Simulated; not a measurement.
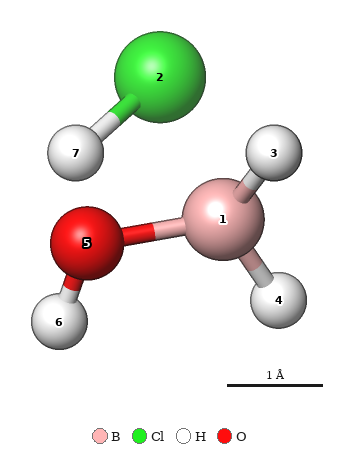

The starting structure (ball-and-stick view, seen at a tilt; atoms are numbered from 1 in the order of the input).

**Molecular dynamics, with input and output: BH4ClO (part 1 of 5)**

- system: BH4ClO
- method: RKS PBE0-D4/def2-SVP

It belongs to a series of runs on one base structure; here: dynamics from the highest image of the converged band. Figures and captions count atoms from 1; the log counts them from 0 in places.

**Output**
```
Engine: dft, aarch64-unknown-linux-gnu
Functional definition: PBE0
  parameter a = 0.25
  parameter kappa = 0.804
  parameter beta = 0.06672455060314922
  exchange = (1 - a)*pbe_x(kappa = kappa, mu = beta*pi^2/3) + a*exact_x
  correlation = pbe_c(beta = beta)
698 factors; integrals over basis functions are off by at most 3.2e-4 eV
mean field evaluation 1: about -15295.4636 eV, gradient 3.6e1 eV
mean field evaluation 2: about -15292.7055 eV, gradient 5.4e1 eV
mean field evaluation 4: about -15297.9633 eV, gradient 9.7e-1 eV
mean field evaluation 8: about -15297.9930 eV, gradient 3.6e-2 eV
mean field -15297.99303792 eV, -562.1908747914 hartree, gradient 2.4e-5 eV, S^2 0.000000; 0 other end points of the search recorded, 0 dependent functions left out
the calculation of the forces begins
reference -15297.99305809 eV, -562.1908755329 hartree; 17, 17 occupied and 49, 49 virtual orbitals, 698 factors
md step     0: t =     0.00 fs  T =   100.0 K  F+E_penalty+E_count = -15298.07229874 eV  E_kin = 0.064630 eV  conserved = -15298.00766874 eV  (24 SCF iters)
these checks for a lower state are left out or cut short: starts, cluster_reference, orbital_swaps, neighbouring_geometries, increment
698 factors; integrals over basis functions are off by at most 3.3e-4 eV
mean field evaluation 16: about -15297.9626 eV, gradient 5.4e-1 eV
mean field -15297.99150233 eV, -562.1908183597 hartree, gradient 2.2e-5 eV, S^2 0.000000; 0 other end points of the search recorded, 0 dependent functions left out
the calculation of the forces begins
reference -15297.99152255 eV, -562.1908191027 hartree; 17, 17 occupied and 49, 49 virtual orbitals, 698 factors
md step     1: t =     0.50 fs  T =    97.7 K  F+E_penalty+E_count = -15298.07077524 eV  E_kin = 0.063126 eV  conserved = -15298.00764891 eV  (23 SCF iters)
[... from here on the SCF iterations and repeated set-up lines of each step are left out, up to the last step ...]
md step     2: t =     1.00 fs  T =    91.1 K  F+E_penalty+E_count = -15298.06650022 eV  E_kin = 0.058902 eV  conserved = -15298.00759832 eV  (23 SCF iters)
md step     3: t =     1.50 fs  T =    81.6 K  F+E_penalty+E_count = -15298.06026264 eV  E_kin = 0.052731 eV  conserved = -15298.00753175 eV  (23 SCF iters)
md step     4: t =     2.00 fs  T =    70.6 K  F+E_penalty+E_count = -15298.05310710 eV  E_kin = 0.045641 eV  conserved = -15298.00746638 eV  (23 SCF iters)
md step     5: t =     2.50 fs  T =    59.8 K  F+E_penalty+E_count = -15298.04606503 eV  E_kin = 0.038649 eV  conserved = -15298.00741585 eV  (23 SCF iters)
md step     6: t =     3.00 fs  T =    50.4 K  F+E_penalty+E_count = -15298.03994026 eV  E_kin = 0.032554 eV  conserved = -15298.00738615 eV  (23 SCF iters)
md step     7: t =     3.50 fs  T =    43.1 K  F+E_penalty+E_count = -15298.03521047 eV  E_kin = 0.027834 eV  conserved = -15298.00737601 eV  (23 SCF iters)
md step     8: t =     4.00 fs  T =    38.2 K  F+E_penalty+E_count = -15298.03204318 eV  E_kin = 0.024663 eV  conserved = -15298.00737995 eV  (23 SCF iters)
md step     9: t =     4.50 fs  T =    35.6 K  F+E_penalty+E_count = -15298.03037785 eV  E_kin = 0.022985 eV  conserved = -15298.00739271 eV  (23 SCF iters)
md step    10: t =     5.00 fs  T =    35.0 K  F+E_penalty+E_count = -15298.03001220 eV  E_kin = 0.022601 eV  conserved = -15298.00741074 eV  (23 SCF iters)
md step    11: t =     5.50 fs  T =    35.9 K  F+E_penalty+E_count = -15298.03066056 eV  E_kin = 0.023228 eV  conserved = -15298.00743247 eV  (23 SCF iters)
md step    12: t =     6.00 fs  T =    38.0 K  F+E_penalty+E_count = -15298.03198461 eV  E_kin = 0.024529 eV  conserved = -15298.00745588 eV  (23 SCF iters)
md step    13: t =     6.50 fs  T =    40.5 K  F+E_penalty+E_count = -15298.03362397 eV  E_kin = 0.026146 eV  conserved = -15298.00747794 eV  (23 SCF iters)
md step    14: t =     7.00 fs  T =    42.9 K  F+E_penalty+E_count = -15298.03524600 eV  E_kin = 0.027752 eV  conserved = -15298.00749376 eV  (23 SCF iters)
md step    15: t =     7.50 fs  T =    45.1 K  F+E_penalty+E_count = -15298.03661947 eV  E_kin = 0.029121 eV  conserved = -15298.00749854 eV  (23 SCF iters)
md step    16: t =     8.00 fs  T =    46.7 K  F+E_penalty+E_count = -15298.03768747 eV  E_kin = 0.030198 eV  conserved = -15298.00748989 eV  (23 SCF iters)
md step    17: t =     8.50 fs  T =    48.2 K  F+E_penalty+E_count = -15298.03860177 eV  E_kin = 0.031131 eV  conserved = -15298.00747027 eV  (23 SCF iters)
md step    18: t =     9.00 fs  T =    49.9 K  F+E_penalty+E_count = -15298.03968258 eV  E_kin = 0.032235 eV  conserved = -15298.00744779 eV  (24 SCF iters)
md step    19: t =     9.50 fs  T =    52.4 K  F+E_penalty+E_count = -15298.04129252 eV  E_kin = 0.033858 eV  conserved = -15298.00743419 eV  (24 SCF iters)
md step    20: t =    10.00 fs  T =    56.0 K  F+E_penalty+E_count = -15298.04365402 eV  E_kin = 0.036213 eV  conserved = -15298.00744069 eV  (25 SCF iters)
md step    21: t =    10.50 fs  T =    60.7 K  F+E_penalty+E_count = -15298.04667736 eV  E_kin = 0.039205 eV  conserved = -15298.00747259 eV  (24 SCF iters)
md step    22: t =    11.00 fs  T =    65.5 K  F+E_penalty+E_count = -15298.04988259 eV  E_kin = 0.042358 eV  conserved = -15298.00752461 eV  (31 SCF iters)
md step    23: t =    11.50 fs  T =    69.5 K  F+E_penalty+E_count = -15298.05247737 eV  E_kin = 0.044895 eV  conserved = -15298.00758215 eV  (31 SCF iters)
md step    24: t =    12.00 fs  T =    71.1 K  F+E_penalty+E_count = -15298.05358414 eV  E_kin = 0.045959 eV  conserved = -15298.00762557 eV  (30 SCF iters)
md step    25: t =    12.50 fs  T =    69.5 K  F+E_penalty+E_count = -15298.05254351 eV  E_kin = 0.044906 eV  conserved = -15298.00763795 eV  (31 SCF iters)
md step    26: t =    13.00 fs  T =    64.3 K  F+E_penalty+E_count = -15298.04917690 eV  E_kin = 0.041565 eV  conserved = -15298.00761186 eV  (31 SCF iters)
md step    27: t =    13.50 fs  T =    56.2 K  F+E_penalty+E_count = -15298.04390535 eV  E_kin = 0.036354 eV  conserved = -15298.00755134 eV  (24 SCF iters)
md step    28: t =    14.00 fs  T =    46.7 K  F+E_penalty+E_count = -15298.03768424 eV  E_kin = 0.030213 eV  conserved = -15298.00747113 eV  (24 SCF iters)
md step    29: t =    14.50 fs  T =    37.7 K  F+E_penalty+E_count = -15298.03177721 eV  E_kin = 0.024386 eV  conserved = -15298.00739082 eV  (23 SCF iters)
md step    30: t =    15.00 fs  T =    31.1 K  F+E_penalty+E_count = -15298.02744983 eV  E_kin = 0.020121 eV  conserved = -15298.00732920 eV  (23 SCF iters)
md step    31: t =    15.50 fs  T =    28.4 K  F+E_penalty+E_count = -15298.02567432 eV  E_kin = 0.018375 eV  conserved = -15298.00729930 eV  (23 SCF iters)
md step    32: t =    16.00 fs  T =    30.4 K  F+E_penalty+E_count = -15298.02692411 eV  E_kin = 0.019618 eV  conserved = -15298.00730561 eV  (23 SCF iters)
md step    33: t =    16.50 fs  T =    36.8 K  F+E_penalty+E_count = -15298.03110246 eV  E_kin = 0.023758 eV  conserved = -15298.00734399 eV  (23 SCF iters)
md step    34: t =    17.00 fs  T =    46.7 K  F+E_penalty+E_count = -15298.03760691 eV  E_kin = 0.030203 eV  conserved = -15298.00740404 eV  (23 SCF iters)
md step    35: t =    17.50 fs  T =    58.8 K  F+E_penalty+E_count = -15298.04549168 eV  E_kin = 0.038019 eV  conserved = -15298.00747311 eV  (22 SCF iters)
md step    36: t =    18.00 fs  T =    71.4 K  F+E_penalty+E_count = -15298.05366617 eV  E_kin = 0.046126 eV  conserved = -15298.00754010 eV  (23 SCF iters)
md step    37: t =    18.50 fs  T =    82.7 K  F+E_penalty+E_count = -15298.06107038 eV  E_kin = 0.053473 eV  conserved = -15298.00759739 eV  (23 SCF iters)
md step    38: t =    19.00 fs  T =    91.5 K  F+E_penalty+E_count = -15298.06679831 eV  E_kin = 0.059158 eV  conserved = -15298.00763995 eV  (24 SCF iters)
md step    39: t =    19.50 fs  T =    96.7 K  F+E_penalty+E_count = -15298.07018105 eV  E_kin = 0.062518 eV  conserved = -15298.00766306 eV  (24 SCF iters)
md step    40: t =    20.00 fs  T =    97.8 K  F+E_penalty+E_count = -15298.07086329 eV  E_kin = 0.063202 eV  conserved = -15298.00766113 eV  (24 SCF iters)
md step    41: t =    20.50 fs  T =    94.8 K  F+E_penalty+E_count = -15298.06888917 eV  E_kin = 0.061260 eV  conserved = -15298.00762954 eV  (24 SCF iters)
md step    42: t =    21.00 fs  T =    88.5 K  F+E_penalty+E_count = -15298.06476957 eV  E_kin = 0.057201 eV  conserved = -15298.00756870 eV  (24 SCF iters)
md step    43: t =    21.50 fs  T =    80.4 K  F+E_penalty+E_count = -15298.05947108 eV  E_kin = 0.051984 eV  conserved = -15298.00748716 eV  (23 SCF iters)
md step    44: t =    22.00 fs  T =    72.5 K  F+E_penalty+E_count = -15298.05428011 eV  E_kin = 0.046879 eV  conserved = -15298.00740104 eV  (23 SCF iters)
md step    45: t =    22.50 fs  T =    66.9 K  F+E_penalty+E_count = -15298.05055241 eV  E_kin = 0.043223 eV  conserved = -15298.00732937 eV  (23 SCF iters)
md step    46: t =    23.00 fs  T =    65.2 K  F+E_penalty+E_count = -15298.04941882 eV  E_kin = 0.042132 eV  conserved = -15298.00728713 eV  (23 SCF iters)
md step    47: t =    23.50 fs  T =    68.5 K  F+E_penalty+E_count = -15298.05154764 eV  E_kin = 0.044267 eV  conserved = -15298.00728106 eV  (24 SCF iters)
md step    48: t =    24.00 fs  T =    76.9 K  F+E_penalty+E_count = -15298.05703854 eV  E_kin = 0.049731 eV  conserved = -15298.00730784 eV  (24 SCF iters)
md step    49: t =    24.50 fs  T =    89.9 K  F+E_penalty+E_count = -15298.06547220 eV  E_kin = 0.058115 eV  conserved = -15298.00735699 eV  (24 SCF iters)
md step    50: t =    25.00 fs  T =   106.2 K  F+E_penalty+E_count = -15298.07607740 eV  E_kin = 0.068662 eV  conserved = -15298.00741512 eV  (23 SCF iters)
md step    51: t =    25.50 fs  T =   124.5 K  F+E_penalty+E_count = -15298.08794347 eV  E_kin = 0.080472 eV  conserved = -15298.00747181 eV  (31 SCF iters)
md step    52: t =    26.00 fs  T =   143.4 K  F+E_penalty+E_count = -15298.10019396 eV  E_kin = 0.092671 eV  conserved = -15298.00752305 eV  (31 SCF iters)
md step    53: t =    26.50 fs  T =   161.7 K  F+E_penalty+E_count = -15298.11206343 eV  E_kin = 0.104491 eV  conserved = -15298.00757193 eV  (30 SCF iters)
md step    54: t =    27.00 fs  T =   178.3 K  F+E_penalty+E_count = -15298.12286683 eV  E_kin = 0.115242 eV  conserved = -15298.00762475 eV  (30 SCF iters)
md step    55: t =    27.50 fs  T =   192.2 K  F+E_penalty+E_count = -15298.13191832 eV  E_kin = 0.124235 eV  conserved = -15298.00768364 eV  (30 SCF iters)
md step    56: t =    28.00 fs  T =   202.3 K  F+E_penalty+E_count = -15298.13851096 eV  E_kin = 0.130773 eV  conserved = -15298.00773829 eV  (30 SCF iters)
md step    57: t =    28.50 fs  T =   207.8 K  F+E_penalty+E_count = -15298.14207435 eV  E_kin = 0.134311 eV  conserved = -15298.00776335 eV  (30 SCF iters)
md step    58: t =    29.00 fs  T =   208.6 K  F+E_penalty+E_count = -15298.14254154 eV  E_kin = 0.134814 eV  conserved = -15298.00772737 eV  (30 SCF iters)
md step    59: t =    29.50 fs  T =   206.1 K  F+E_penalty+E_count = -15298.14079043 eV  E_kin = 0.133178 eV  conserved = -15298.00761248 eV  (24 SCF iters)
md step    60: t =    30.00 fs  T =   203.4 K  F+E_penalty+E_count = -15298.13886328 eV  E_kin = 0.131427 eV  conserved = -15298.00743632 eV  (30 SCF iters)
md step    61: t =    30.50 fs  T =   204.8 K  F+E_penalty+E_count = -15298.13964646 eV  E_kin = 0.132386 eV  conserved = -15298.00726031 eV  (30 SCF iters)
md step    62: t =    31.00 fs  T =   214.7 K  F+E_penalty+E_count = -15298.14591944 eV  E_kin = 0.138752 eV  conserved = -15298.00716762 eV  (24 SCF iters)
md step    63: t =    31.50 fs  T =   235.0 K  F+E_penalty+E_count = -15298.15911006 eV  E_kin = 0.151892 eV  conserved = -15298.00721797 eV  (23 SCF iters)
md step    64: t =    32.00 fs  T =   264.6 K  F+E_penalty+E_count = -15298.17841965 eV  E_kin = 0.171011 eV  conserved = -15298.00740847 eV  (24 SCF iters)
md step    65: t =    32.50 fs  T =   299.0 K  F+E_penalty+E_count = -15298.20088500 eV  E_kin = 0.193214 eV  conserved = -15298.00767083 eV  (31 SCF iters, 3 dispersion substeps)
md step    66: t =    33.00 fs  T =   331.9 K  F+E_penalty+E_count = -15298.22241434 eV  E_kin = 0.214507 eV  conserved = -15298.00790759 eV  (31 SCF iters, 3 dispersion substeps)
md step    67: t =    33.50 fs  T =   357.8 K  F+E_penalty+E_count = -15298.23926986 eV  E_kin = 0.231230 eV  conserved = -15298.00803992 eV  (31 SCF iters, 3 dispersion substeps)
md step    68: t =    34.00 fs  T =   373.3 K  F+E_penalty+E_count = -15298.24929161 eV  E_kin = 0.241255 eV  conserved = -15298.00803639 eV  (31 SCF iters, 3 dispersion substeps)
md step    69: t =    34.50 fs  T =   378.3 K  F+E_penalty+E_count = -15298.25241774 eV  E_kin = 0.244504 eV  conserved = -15298.00791347 eV  (31 SCF iters, 3 dispersion substeps)
md step    70: t =    35.00 fs  T =   375.6 K  F+E_penalty+E_count = -15298.25046575 eV  E_kin = 0.242747 eV  conserved = -15298.00771877 eV  (31 SCF iters, 3 dispersion substeps)
md step    71: t =    35.50 fs  T =   369.7 K  F+E_penalty+E_count = -15298.24641695 eV  E_kin = 0.238908 eV  conserved = -15298.00750925 eV  (31 SCF iters, 3 dispersion substeps)
md step    72: t =    36.00 fs  T =   365.5 K  F+E_penalty+E_count = -15298.24352983 eV  E_kin = 0.236195 eV  conserved = -15298.00733511 eV  (30 SCF iters, 3 dispersion substeps)
md step    73: t =    36.50 fs  T =   367.2 K  F+E_penalty+E_count = -15298.24454837 eV  E_kin = 0.237320 eV  conserved = -15298.00722868 eV  (24 SCF iters, 3 dispersion substeps)
md step    74: t =    37.00 fs  T =   377.5 K  F+E_penalty+E_count = -15298.25117142 eV  E_kin = 0.243968 eV  conserved = -15298.00720300 eV  (23 SCF iters, 3 dispersion substeps)
md step    75: t =    37.50 fs  T =   397.0 K  F+E_penalty+E_count = -15298.26382581 eV  E_kin = 0.256570 eV  conserved = -15298.00725566 eV  (23 SCF iters, 3 dispersion substeps)
md step    76: t =    38.00 fs  T =   424.4 K  F+E_penalty+E_count = -15298.28169410 eV  E_kin = 0.274319 eV  conserved = -15298.00737487 eV  (30 SCF iters, 3 dispersion substeps)
md step    77: t =    38.50 fs  T =   457.0 K  F+E_penalty+E_count = -15298.30290512 eV  E_kin = 0.295361 eV  conserved = -15298.00754377 eV  (25 SCF iters, 3 dispersion substeps)
md step    78: t =    39.00 fs  T =   490.6 K  F+E_penalty+E_count = -15298.32482068 eV  E_kin = 0.317081 eV  conserved = -15298.00774002 eV  (30 SCF iters, 3 dispersion substeps)
md step    79: t =    39.50 fs  T =   520.6 K  F+E_penalty+E_count = -15298.34442314 eV  E_kin = 0.336494 eV  conserved = -15298.00792952 eV  (30 SCF iters, 3 dispersion substeps)
md step    80: t =    40.00 fs  T =   542.8 K  F+E_penalty+E_count = -15298.35887544 eV  E_kin = 0.350812 eV  conserved = -15298.00806355 eV  (30 SCF iters, 3 dispersion substeps)
md step    81: t =    40.50 fs  T =   554.2 K  F+E_penalty+E_count = -15298.36629263 eV  E_kin = 0.358209 eV  conserved = -15298.00808402 eV  (30 SCF iters, 3 dispersion substeps)
md step    82: t =    41.00 fs  T =   554.9 K  F+E_penalty+E_count = -15298.36661183 eV  E_kin = 0.358664 eV  conserved = -15298.00794787 eV  (30 SCF iters, 3 dispersion substeps)
md step    83: t =    41.50 fs  T =   548.5 K  F+E_penalty+E_count = -15298.36218475 eV  E_kin = 0.354520 eV  conserved = -15298.00766478 eV  (29 SCF iters, 3 dispersion substeps)
md step    84: t =    42.00 fs  T =   541.9 K  F+E_penalty+E_count = -15298.35754424 eV  E_kin = 0.350221 eV  conserved = -15298.00732356 eV  (29 SCF iters, 3 dispersion substeps)
md step    85: t =    42.50 fs  T =   543.0 K  F+E_penalty+E_count = -15298.35799797 eV  E_kin = 0.350926 eV  conserved = -15298.00707151 eV  (29 SCF iters, 3 dispersion substeps)
md step    86: t =    43.00 fs  T =   557.6 K  F+E_penalty+E_count = -15298.36740123 eV  E_kin = 0.360363 eV  conserved = -15298.00703785 eV  (22 SCF iters, 3 dispersion substeps)
md step    87: t =    43.50 fs  T =   586.4 K  F+E_penalty+E_count = -15298.38624340 eV  E_kin = 0.378994 eV  conserved = -15298.00724942 eV  (29 SCF iters, 3 dispersion substeps)
md step    88: t =    44.00 fs  T =   624.6 K  F+E_penalty+E_count = -15298.41126047 eV  E_kin = 0.403650 eV  conserved = -15298.00761052 eV  (30 SCF iters, 3 dispersion substeps)
md step    89: t =    44.50 fs  T =   663.6 K  F+E_penalty+E_count = -15298.43686047 eV  E_kin = 0.428895 eV  conserved = -15298.00796544 eV  (29 SCF iters, 3 dispersion substeps)
md step    90: t =    45.00 fs  T =   695.2 K  F+E_penalty+E_count = -15298.45746850 eV  E_kin = 0.449282 eV  conserved = -15298.00818649 eV  (29 SCF iters, 3 dispersion substeps)
md step    91: t =    45.50 fs  T =   713.7 K  F+E_penalty+E_count = -15298.46949998 eV  E_kin = 0.461277 eV  conserved = -15298.00822331 eV  (30 SCF iters, 3 dispersion substeps)
md step    92: t =    46.00 fs  T =   718.1 K  F+E_penalty+E_count = -15298.47220607 eV  E_kin = 0.464109 eV  conserved = -15298.00809672 eV  (30 SCF iters, 3 dispersion substeps)
md step    93: t =    46.50 fs  T =   711.1 K  F+E_penalty+E_count = -15298.46742539 eV  E_kin = 0.459560 eV  conserved = -15298.00786575 eV  (30 SCF iters, 3 dispersion substeps)
md step    94: t =    47.00 fs  T =   698.0 K  F+E_penalty+E_count = -15298.45870038 eV  E_kin = 0.451102 eV  conserved = -15298.00759868 eV  (31 SCF iters, 3 dispersion substeps)
md step    95: t =    47.50 fs  T =   685.2 K  F+E_penalty+E_count = -15298.45020764 eV  E_kin = 0.442851 eV  conserved = -15298.00735642 eV  (25 SCF iters, 3 dispersion substeps)
md step    96: t =    48.00 fs  T =   678.6 K  F+E_penalty+E_count = -15298.44577360 eV  E_kin = 0.438587 eV  conserved = -15298.00718657 eV  (24 SCF iters, 3 dispersion substeps)
md step    97: t =    48.50 fs  T =   682.3 K  F+E_penalty+E_count = -15298.44809343 eV  E_kin = 0.440973 eV  conserved = -15298.00712076 eV  (23 SCF iters, 3 dispersion substeps)
md step    98: t =    49.00 fs  T =   697.9 K  F+E_penalty+E_count = -15298.45820697 eV  E_kin = 0.451034 eV  conserved = -15298.00717316 eV  (23 SCF iters, 3 dispersion substeps)
md step    99: t =    49.50 fs  T =   724.0 K  F+E_penalty+E_count = -15298.47526791 eV  E_kin = 0.467930 eV  conserved = -15298.00733822 eV  (24 SCF iters, 3 dispersion substeps)
md step   100: t =    50.00 fs  T =   756.7 K  F+E_penalty+E_count = -15298.49664427 eV  E_kin = 0.489056 eV  conserved = -15298.00758859 eV  (31 SCF iters, 3 dispersion substeps)
md step   101: t =    50.50 fs  T =   789.9 K  F+E_penalty+E_count = -15298.51838098 eV  E_kin = 0.510508 eV  conserved = -15298.00787330 eV  (30 SCF iters, 3 dispersion substeps)
md step   102: t =    51.00 fs  T =   816.8 K  F+E_penalty+E_count = -15298.53603581 eV  E_kin = 0.527915 eV  conserved = -15298.00812066 eV  (29 SCF iters, 3 dispersion substeps)
md step   103: t =    51.50 fs  T =   831.8 K  F+E_penalty+E_count = -15298.54583083 eV  E_kin = 0.537582 eV  conserved = -15298.00824869 eV  (29 SCF iters, 3 dispersion substeps)
md step   104: t =    52.00 fs  T =   832.0 K  F+E_penalty+E_count = -15298.54592817 eV  E_kin = 0.537738 eV  conserved = -15298.00818995 eV  (29 SCF iters, 3 dispersion substeps)
md step   105: t =    52.50 fs  T =   819.3 K  F+E_penalty+E_count = -15298.53742857 eV  E_kin = 0.529499 eV  conserved = -15298.00792963 eV  (29 SCF iters, 3 dispersion substeps)
md step   106: t =    53.00 fs  T =   799.9 K  F+E_penalty+E_count = -15298.52451933 eV  E_kin = 0.516980 eV  conserved = -15298.00753903 eV  (30 SCF iters, 3 dispersion substeps)
md step   107: t =    53.50 fs  T =   783.1 K  F+E_penalty+E_count = -15298.51330787 eV  E_kin = 0.506137 eV  conserved = -15298.00717079 eV  (30 SCF iters, 3 dispersion substeps)
md step   108: t =    54.00 fs  T =   777.5 K  F+E_penalty+E_count = -15298.50947551 eV  E_kin = 0.502484 eV  conserved = -15298.00699151 eV  (24 SCF iters, 3 dispersion substeps)
md step   109: t =    54.50 fs  T =   787.1 K  F+E_penalty+E_count = -15298.51577491 eV  E_kin = 0.508692 eV  conserved = -15298.00708327 eV  (23 SCF iters, 3 dispersion substeps)
md step   110: t =    55.00 fs  T =   809.9 K  F+E_penalty+E_count = -15298.53080994 eV  E_kin = 0.523420 eV  conserved = -15298.00738967 eV  (30 SCF iters, 3 dispersion substeps)
md step   111: t =    55.50 fs  T =   838.8 K  F+E_penalty+E_count = -15298.54986798 eV  E_kin = 0.542111 eV  conserved = -15298.00775659 eV  (29 SCF iters, 3 dispersion substeps)
md step   112: t =    56.00 fs  T =   865.2 K  F+E_penalty+E_count = -15298.56722366 eV  E_kin = 0.559194 eV  conserved = -15298.00802944 eV  (30 SCF iters, 3 dispersion substeps)
md step   113: t =    56.50 fs  T =   882.5 K  F+E_penalty+E_count = -15298.57849506 eV  E_kin = 0.570366 eV  conserved = -15298.00812928 eV  (30 SCF iters, 3 dispersion substeps)
md step   114: t =    57.00 fs  T =   887.9 K  F+E_penalty+E_count = -15298.58191713 eV  E_kin = 0.573854 eV  conserved = -15298.00806343 eV  (23 SCF iters, 3 dispersion substeps)
md step   115: t =    57.50 fs  T =   882.6 K  F+E_penalty+E_count = -15298.57831574 eV  E_kin = 0.570425 eV  conserved = -15298.00789062 eV  (29 SCF iters, 3 dispersion substeps)
md step   116: t =    58.00 fs  T =   870.5 K  F+E_penalty+E_count = -15298.57025886 eV  E_kin = 0.562579 eV  conserved = -15298.00767942 eV  (29 SCF iters, 3 dispersion substeps)
md step   117: t =    58.50 fs  T =   856.4 K  F+E_penalty+E_count = -15298.56100351 eV  E_kin = 0.553520 eV  conserved = -15298.00748328 eV  (30 SCF iters, 3 dispersion substeps)
md step   118: t =    59.00 fs  T =   845.3 K  F+E_penalty+E_count = -15298.55363619 eV  E_kin = 0.546302 eV  conserved = -15298.00733442 eV  (24 SCF iters, 3 dispersion substeps)
```

The PBE0-D4/def2-SVP dynamics run behind this (7 atoms in its input) needed 4.9 min of wall time on one thread of Arm Neoverse V2, with a peak memory of 0.11 GiB. The command was `dft run input.yaml --threads 1 --pin off --max-ram 2048MiB --backend cpu --events-out ev --progress --plain --runs-dir out`. The host was shared, and the program was a development build.
